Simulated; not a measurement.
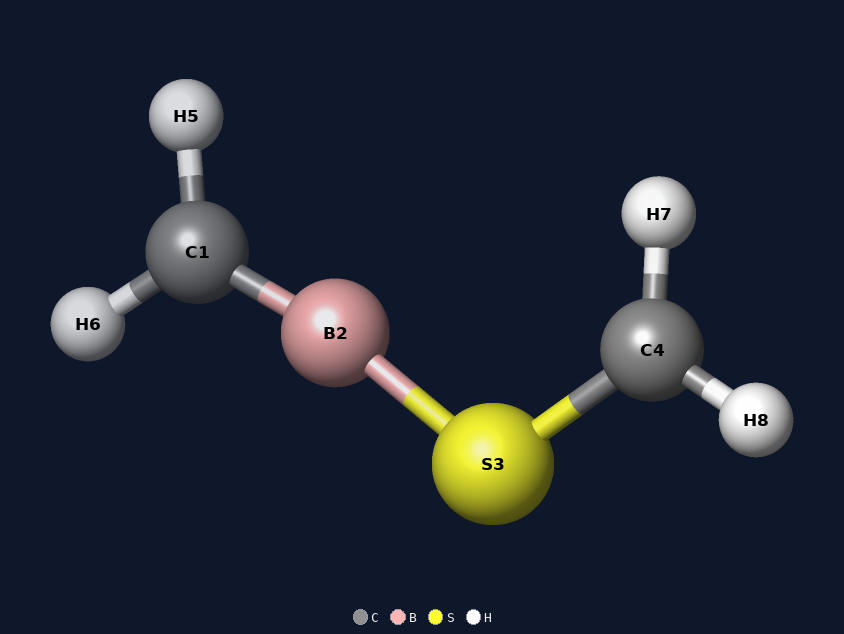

Numbered structure. The species has charge +1 and is a spin singlet. The geometry was computed by an optimisation with PBE-D4/def2-SVP. No frequency run is at hand to confirm it as a minimum.

List the bonds and their lengths.

```json
{"bond": "C1–B2", "length (Å)": "1.401"}
{"bond": "C1–H5", "length (Å)": "1.107"}
{"bond": "C1–H6", "length (Å)": "1.109"}
{"bond": "B2–S3", "length (Å)": "1.782"}
{"bond": "S3–C4", "length (Å)": "1.651"}
{"bond": "C4–H7", "length (Å)": "1.103"}
{"bond": "C4–H8", "length (Å)": "1.104"}
```

Run time: the run behind this (8 atoms in its input) took 21 s of wall time on 2 threads of Arm Neoverse V1. The host was shared with other jobs. The program was a development build.
